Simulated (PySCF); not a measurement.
# Atomic calculation for Cl²⁺

- system: Cl²⁺, configuration 1s2 2s2 2p6 3s1 3p4, multiplicity 2.
- method: unrestricted B2PLYP, x2c-QZVPPall plus 1 even-tempered diffuse shell per l, spin-free X2C-1e, Gaussian nucleus (PySCF)

Input file:
```python
from pyscf import gto, scf, dft, mp, cc
import basis_set_exchange as bse
mol = gto.M(atom="Cl 0 0 0", charge=2, spin=1, symmetry="D2h",
            basis=gto.basis.parse(bse.get_basis("x2c-QZVPPall", elements=["Cl"], fmt="nwchem", augment_diffuse=1)),
            nucmod="G")
mf = dft.UKS(mol, xc="0.53*HF + 0.47*B88, 0.73*LYP").sfx2c1e()
mf.irrep_nelec = {'Ag': (2, 3), 'B1u': (2, 1), 'B2u': (2, 2), 'B3u': (2, 1)}
mf.kernel()
```

The script is an equivalent of what the driver set up; the driver started from orbitals of its own, so the log can be shorter than this script's would be, and it computed the properties (radii, ⟨L²⟩, response) afterwards. It held the occupations shell by shell, which the script's counts by irreducible representation don't always enforce. The second-order step of the double hybrid, with the core frozen, followed the SCF and isn't in the script.

The program's output (extracts):
```
damping factor = 0
level_shift factor = 0
DIIS = <class 'pyscf.scf.diis.CDIIS'>
diis_start_cycle = 1
diis_space = 10
diis_damp = 0
SCF conv_tol = 1e-09
SCF conv_tol_grad = None
number electrons alpha = 8  beta = 7
XC functionals = 0.53*HF + 0.47*B88, 0.73*LYP
    A. D. Becke.,  Phys. Rev. A 38, 3098 (1988)
    C. Lee, W. Yang, and R. G. Parr.,  Phys. Rev. B 37, 785 (1988)
    B. Miehlich, A. Savin, H. Stoll, and H. Preuss.,  Chem. Phys. Lett. 157, 200 (1989)
cycle= 1 E= -459.424034677289  delta_E= -0.0058  |g|= 0.0182  |ddm|= 0.0642
cycle= 2 E= -459.424176400513  delta_E= -0.000142  |g|= 0.00429  |ddm|= 0.0112
cycle= 3 E= -459.424184361263  delta_E= -7.96e-06  |g|= 0.00129  |ddm|= 0.0024
cycle= 4 E= -459.42418473485  delta_E= -3.74e-07  |g|= 9.28e-05  |ddm|= 0.000631
cycle= 5 E= -459.424184740287  delta_E= -5.44e-09  |g|= 9.58e-06  |ddm|= 8.47e-05
cycle= 6 E= -459.424184740319  delta_E= -3.25e-11  |g|= 1.26e-06  |ddm|= 7.32e-06
converged SCF energy = -459.424184740319  <S^2> = 1.7508155  2S+1 = 2.8290037
```

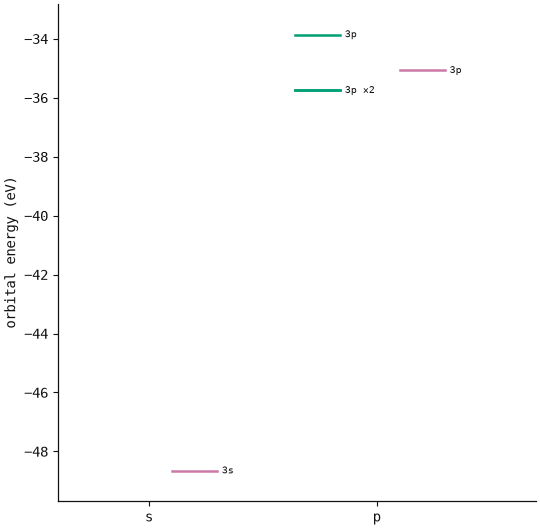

**Figure 1.** Orbital energies of the mean field, from the top down to −48.7 eV, by angular momentum, α spin at the left of each column and β at the right; ×n counts the orbitals under one label. Empty levels that the record names by l alone aren't drawn. The highest filled orbital is 3p α at −33.9 eV, the lowest empty one s α at −44.0 eV.

Summary:

```tsv
quantity	value
outcome	converged
total energy	−459.495610 hartree
mean-field energy	−459.424185 hartree
second-order correlation (valence shells only, unscaled; the total energy holds 0.27 of it)	−0.264540 hartree
⟨S²⟩	1.751
⟨L²⟩	2.01
SCF iterations	6
hardware	1 CPU thread, shared host
CPU time	1.2 s (integrals apart)
```

Remarks:

The driver held the occupations shell by shell, and empty s levels lie below the filled 3p. This is not the ground configuration of the species. ⟨S²⟩ is 1.75 where a pure state of this multiplicity has 0.75, so the determinant is spin-contaminated.
